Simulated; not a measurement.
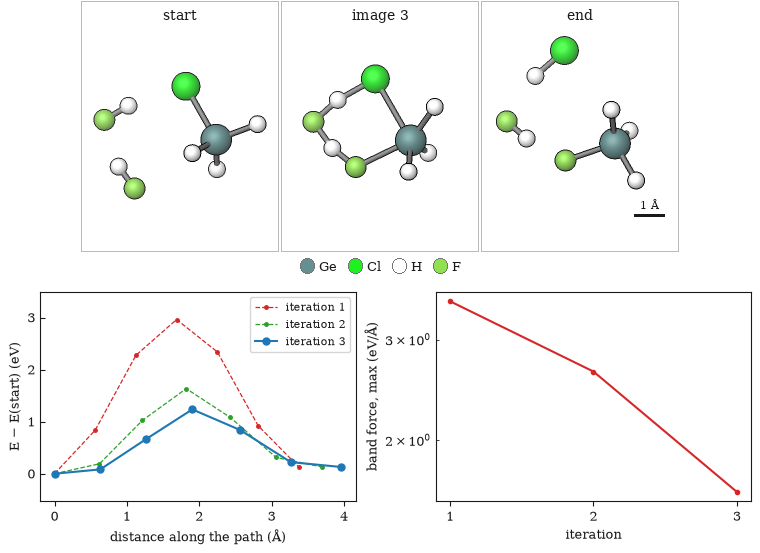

NEB run on GeH₅ClF₂. Images are numbered from 0 (start) to 6 (end). The plot follows the band through its iterations. Style: ball-and-stick. Shown at a tilt.

The calculation used RKS PBE0-D4/def2-SVP.

The input:
```yaml
crystal:
  periodic: [false, false, false]
  atoms:
    - {symbol: Ge, position_ang: [-0.896429, -1.230985, -0.043014]}
    - {symbol: Cl, position_ang: [0.235890, -0.619818, 1.739742]}
    - {symbol: H, position_ang: [0.143329, -1.580469, -1.101273]}
    - {symbol: H, position_ang: [-1.681310, -2.451429, 0.446704]}
    - {symbol: H, position_ang: [-1.795691, -0.050242, -0.391028]}
    - {symbol: H, position_ang: [0.915130, 1.643040, -0.872854]}
    - {symbol: F, position_ang: [0.485437, 1.256618, -1.609911]}
    - {symbol: H, position_ang: [1.129821, 1.135757, 1.139265]}
    - {symbol: F, position_ang: [1.463822, 1.897527, 0.692370]}
basis:
  gaussian: {orbitals: def2-SVP}
hamiltonian: {xc: pbe0, dispersion: d4}
neb:
  images: 5
  climbing: true
  max_iterations: 3
  initial_path: idpp
  final_atoms:
    - {symbol: Ge, position_ang: [-0.987834, -0.883896, -0.789128]}
    - {symbol: Cl, position_ang: [1.367508, -0.514860, 2.172544]}
    - {symbol: H, position_ang: [0.254657, -1.767291, -0.864582]}
    - {symbol: H, position_ang: [-1.686478, -0.877475, 0.567966]}
    - {symbol: H, position_ang: [-1.942158, -1.059592, -1.973106]}
    - {symbol: H, position_ang: [0.642204, 1.652290, -0.156432]}
    - {symbol: F, position_ang: [-0.385860, 0.776192, -1.004576]}
    - {symbol: H, position_ang: [1.476503, 0.644421, 1.599840]}
    - {symbol: F, position_ang: [1.261457, 2.030211, 0.447472]}
```

Command:
```bash
dft run in.yaml --threads 8 --pin off --events-out ev --progress --plain --max-ram 19148MiB
```

How did the profile develop, and is the result final?

The result isn't final. The band hadn't converged when the run stopped after 3 iterations. The largest component of the band force went from 3.5 to 1.6 eV/Å. The barrier read from it is provisional. The largest force component is 0.15 eV/Å at the start and 0.26 eV/Å at the end; unless such forces sit on atoms held in place, that end is no minimum, and the barrier measured from it can be far off. The settings are unsound (too few iterations), so the numbers of this run aren't to be trusted. The first iteration put the highest image at 2.96 eV. The highest point, image 3, lies 1.24 eV above the start and 1.11 eV above the end; the end is at +0.13 eV relative to the start.

Cost: 14 s on 8 threads of Arm Neoverse V2, with other jobs on the host.
